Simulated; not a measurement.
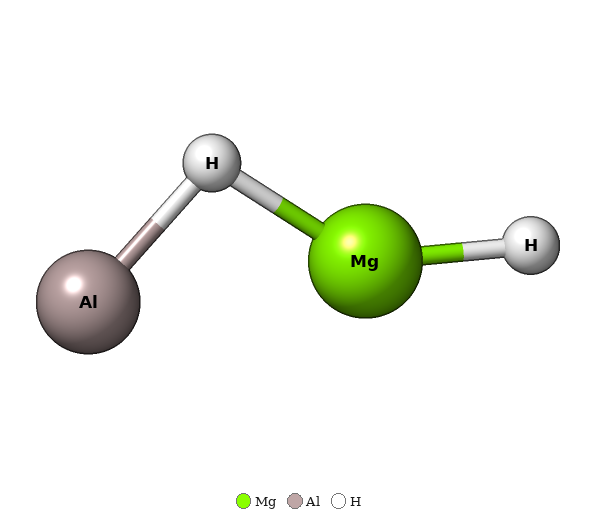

Charge 0, doublet. The geometry was computed by an optimisation with PBE-D4/def2-SVP. No frequency run is at hand to confirm it as a minimum. Method: UKS PBE-D4/def2-SVP.

Give the dipole moment at this level.

0.80 D.

Give the ⟨S²⟩ of the determinant at this level.

0.755.

The run behind this (4 atoms in its input) took 30 s of wall time on 2 threads of Arm Neoverse N1. The host was shared, and the program was a development build.
